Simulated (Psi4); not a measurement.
# GeF4 (tetrafluorogermane) at BHLYP/def2-SVP

Aim: the vertical ionisation energy of GeF4 (tetrafluorogermane) at BHLYP/def2-SVP, from 2 runs. 

The results are computed with Psi4 1.11.

5 further runs of the same task are left out: 5 that didn't finish.

## Step 1: The structure to begin with

The species is GeF4 (5 atoms), meant as a singlet with charge 0. SMILES: `[F][Ge]([F])([F])[F]`. The coordinates come from a PBE0-D4/def2-TZVP relaxation.

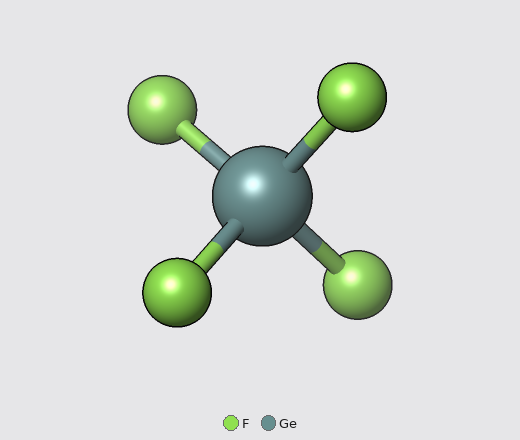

Viewed from a chosen angle; fluorine green, germanium teal.

## Step 2: The energy at BHLYP/def2-SVP

The input, f4ge.py:

```python
import psi4

psi4.set_memory(2200000000)
psi4.set_num_threads(1)
psi4.set_output_file('output.dat', False)

geom = psi4.geometry("""
0 1
F     -0.454480     0.095450     1.626500
Ge     0.000000     0.000000     0.000000
F      1.278170    -1.095570    -0.164850
F     -1.316060    -0.525960    -0.923330
F      0.492370     1.526090    -0.538320
symmetry c1
no_reorient
no_com
""")

options = {'basis': 'def2-SVP', 'puream': True, 'e_convergence': 1e-09, 'd_convergence': 1e-08, 'scf_type': 'pk', 'dft_radial_points': 99, 'dft_spherical_points': 590}
psi4.set_options(options)

e_tot, wfn = psi4.energy("BHHLYP", molecule=geom, return_wfn=True)
print(f'BHHLYP energy: {e_tot:.10f} Eh')
for k, v in sorted(psi4.core.scalar_variables().items()):
    print(f'{k:45s} {v:18.10f}')
```

Command:

```console
$ python f4ge.py
```

output.dat:

```text
Psi4 1.11 release

   => Loading Basis Set <=

    Name: DEF2-SVP
    Role: ORBITAL
    Keyword: BASIS

         ---------------------------------------------------------
                                   SCF
                              RKS Reference
                        1 Threads,   2098 MiB Core
         ---------------------------------------------------------

  ==> Geometry <==

    Molecular point group: c1
    Full point group: C1

    Geometry (in Angstrom), charge = 0, multiplicity = 1:

       Center              X                  Y                   Z               Mass
    ------------   -----------------  -----------------  -----------------  -----------------
         F           -0.454480000000     0.095450000000     1.626500000000    18.998403162730
         GE           0.000000000000     0.000000000000     0.000000000000    73.921177761000
         F            1.278170000000    -1.095570000000    -0.164850000000    18.998403162730
         F           -1.316060000000    -0.525960000000    -0.923330000000    18.998403162730
         F            0.492370000000     1.526090000000    -0.538320000000    18.998403162730

  Running in c1 symmetry.

  Rotational constants: A =      0.11630  B =      0.11630  C =      0.11629 [cm^-1]
  Rotational constants: A =   3486.59284  B =   3486.50575  C =   3486.34845 [MHz]
  Nuclear repulsion =  453.504144493716979

  Charge       = 0
  Multiplicity = 1
  Electrons    = 68
  Nalpha       = 34
  Nbeta        = 34

  ==> Algorithm <==

  SCF Algorithm Type is PK.
  DIIS enabled.
  MOM disabled.
  Fractional occupation disabled.
  Guess Type is SAD.
  Energy threshold   = 1.00e-09
  Density threshold  = 1.00e-08
  Integral threshold = 1.00e-12

  ==> Primary Basis <==

  Basis Set: DEF2-SVP
    Blend: DEF2-SVP
    Number of shells: 36
    Number of basis functions: 88
    Number of Cartesian functions: 95
    Spherical Harmonics?: true
    Max angular momentum: 2

  ==> DFT Potential <==

   => LibXC <=

    Version 7.1.2

   => Composite Functional: BHANDHLYP <=

    BHandHLYP Hyb-GGA Exchange-Correlation Functional

    Defined through Gaussian implementation.

    Deriv               =              1
    GGA                 =           TRUE
    Meta                =          FALSE

    Exchange Hybrid     =           TRUE
    MP2 Hybrid          =          FALSE

   => Exchange Functionals <=

    0.5000         Becke 88

   => Exact (HF) Exchange <=

    0.5000               HF

   => Correlation Functionals <=

    1.0000   Lee, Yang & Parr

   => LibXC Density Thresholds  <==

    XC_HYB_GGA_XC_BHANDHLYP:  1.00E-15

   => Molecular Quadrature <=

    Radial Scheme          =       TREUTLER
    Pruning Scheme         =           NONE
    Nuclear Scheme         =       TREUTLER

    Blocking Scheme        =         OCTREE
    BS radius alpha        =              1
    Pruning alpha          =              1
    Radial Points          =             99
    Spherical Points       =            590
    Total Points           =         280846
    Total Blocks           =           2109
    Max Points             =            256
    Max Functions          =             85
    Weights Tolerance      =       1.00E-15

  ==> Integral Setup <==

  Using in-core PK algorithm.
   Calculation information:
      Number of atoms:                   5
      Number of AO shells:              36
      Number of primitives:             78
      Number of atomic orbitals:        95
      Number of basis functions:        88

      Integral cutoff                 1.00e-12
      Number of threads:                 1

  Performing in-core PK
  Using 15338972 doubles for integral storage.
  We computed 184560 shell quartets total.
  Whereas there are 222111 unique shell quartets.

  ==> DiskJK: Disk-Based J/K Matrices <==

    J tasked:                  Yes
    K tasked:                  Yes
    wK tasked:                  No
    Memory [MiB]:             1092
    Schwarz Cutoff:          1E-12

  Cached 100.0% of DFT collocation blocks in 0.470 [GiB].

  Minimum eigenvalue in the overlap matrix is 3.9007286803E-02.
  Reciprocal condition number of the overlap matrix is 1.2216602650E-02.
    Using symmetric orthogonalization.

  ==> Pre-Iterations <==

  SCF Guess: Superposition of Atomic Densities via on-the-fly atomic UHF (no occupation information).

   -------------------------
    Irrep   Nso     Nmo
   -------------------------
     A         88      88
   -------------------------
    Total      88      88
   -------------------------

  ==> Iterations <==

                        Total Energy        Delta E     RMS |[F,P]|

   @RKS iter SAD: -2471.84296775399798   -2.47184e+03   0.00000e+00
   @RKS iter   1: -2474.86396233095820   -3.02099e+00   2.47280e-02 DIIS/ADIIS
   @RKS iter   2: -2474.97940476755139   -1.15442e-01   2.62130e-02 DIIS/ADIIS
   @RKS iter   3: -2475.76337901747866   -7.83974e-01   1.31907e-03 DIIS/ADIIS
   @RKS iter   4: -2475.76581966670665   -2.44065e-03   8.53801e-04 DIIS/ADIIS
   @RKS iter   5: -2475.76757523649530   -1.75557e-03   2.84188e-05 DIIS
   @RKS iter   6: -2475.76757935025353   -4.11376e-06   4.36709e-06 DIIS
   @RKS iter   7: -2475.76757948755176   -1.37298e-07   1.19843e-06 DIIS
   @RKS iter   8: -2475.76757949224429   -4.69254e-09   7.91990e-08 DIIS
   @RKS iter   9: -2475.76757949226749   -2.31921e-11   3.33323e-09 DIIS
  Energy and wave function converged.

  ==> Post-Iterations <==

   Electrons on quadrature grid:
      Ntotal   =   67.9999981116 ; deviation = -1.888e-06

    Orbital Energies [Eh]
    ---------------------

    Doubly Occupied:

       1A   -401.337019     2A    -50.806310     3A    -45.176547
       4A    -45.176546     5A    -45.176546     6A    -25.345277
       7A    -25.345231     8A    -25.345230     9A    -25.345229
      10A     -6.743084    11A     -4.843897    12A     -4.843896
      13A     -4.843896    14A     -1.551545    15A     -1.551544
      16A     -1.551543    17A     -1.533406    18A     -1.533405
      19A     -1.380569    20A     -1.333478    21A     -1.333477
      22A     -1.333474    23A     -0.718534    24A     -0.621206
      25A     -0.621204    26A     -0.621202    27A     -0.566772
      28A     -0.566769    29A     -0.553563    30A     -0.553562
      31A     -0.553561    32A     -0.540947    33A     -0.540947
      34A     -0.540945

    Virtual:

      35A     -0.021634    36A      0.104777    37A      0.104791
      38A      0.104798    39A      0.199256    40A      0.361096
      41A      0.361102    42A      0.361105    43A      0.519597
      44A      0.519612    45A      0.702432    46A      0.702436
      47A      0.702444    48A      1.259906    49A      1.259908
      50A      1.259913    51A      1.264795    52A      1.264798
      53A      1.264805    54A      1.308675    55A      1.365984
      56A      1.365988    57A      1.407537    58A      1.407543
      59A      1.407554    60A      1.775292    61A      1.775315
      62A      1.775327    63A      1.909323    64A      2.292072
      65A      2.292077    66A      2.292081    67A      2.466313
      68A      2.466332    69A      3.115707    70A      3.115708
      71A      3.115708    72A      3.158371    73A      3.158372
      74A      3.158373    75A      3.160911    76A      3.160912
      77A      3.186625    78A      3.186626    79A      3.186627
      80A      3.274165    81A      3.274168    82A      3.274173
      83A      3.340359    84A      3.450124    85A      3.450170
      86A      3.722187    87A      3.722196    88A      3.722197

    Final Occupation by Irrep:
              A
    DOCC [    34 ]
    NA   [    34 ]
    NB   [    34 ]

  @RKS Final Energy: -2475.76757949226749

   => Energetics <=

    Nuclear Repulsion Energy =            453.5041444937169786
    One-Electron Energy =               -4353.5657747330915299
    Two-Electron Energy =                1486.3501371353147533
    DFT Exchange-Correlation Energy =     -62.0560863882080440
    Empirical Dispersion Energy =           0.0000000000000000
    VV10 Nonlocal Energy =                  0.0000000000000000
    Total Energy =                      -2475.7675794922674868

Computation Completed

Properties will be evaluated at   0.000000,   0.000000,   0.000000 [a0]

Properties computed using the SCF density matrix

 Multipole Moments:

 ------------------------------------------------------------------------------------
     Multipole            Electronic (a.u.)      Nuclear  (a.u.)        Total (a.u.)
 ------------------------------------------------------------------------------------

 L = 1.  Multiply by 2.5417464519 to convert [e a0] to [Debye]
 Dipole X            :          0.0000040           -0.0000000            0.0000040
 Dipole Y            :         -0.0001738            0.0001701           -0.0000038
 Dipole Z            :          0.0000046            0.0000000            0.0000046
 Magnitude           :                                                    0.0000072

 ------------------------------------------------------------------------------------

	total time  =          9 seconds =       0.15 minutes
```

The script printed:

```text
BHHLYP energy: -2475.7675794923 Eh
CURRENT ENERGY                                  -2475.7675794923
CURRENT REFERENCE ENERGY                        -2475.7675794923
DD SOLVATION ENERGY                                 0.0000000000
DFT FUNCTIONAL TOTAL ENERGY                     -2475.7675794923
DFT TOTAL ENERGY                                -2475.7675794923
DFT VV10 ENERGY                                     0.0000000000
DFT XC ENERGY                                     -62.0560863882
GRID ELECTRONS ALPHA                               33.9999990558
GRID ELECTRONS BETA                                33.9999990558
GRID ELECTRONS TOTAL                               67.9999981116
NUCLEAR REPULSION ENERGY                          453.5041444937
ONE-ELECTRON ENERGY                             -4353.5657747331
PCM POLARIZATION ENERGY                             0.0000000000
PE ENERGY                                           0.0000000000
SCF ITERATION ENERGY                            -2475.7675794923
SCF ITERATIONS                                      9.0000000000
SCF TOTAL ENERGY                                -2475.7675794923
TWO-ELECTRON ENERGY                              1486.3501371353
XC GRID RADIAL POINTS                              99.0000000000
XC GRID SPHERICAL POINTS                          590.0000000000
XC GRID TOTAL POINTS                           280846.0000000000
```

Run time: 10 s. Hardware: 1 thread of AMD EPYC 7R43 (Zen 3), shared host; peak memory 0.82 GiB.

(Part 1 of 2 ends here.)
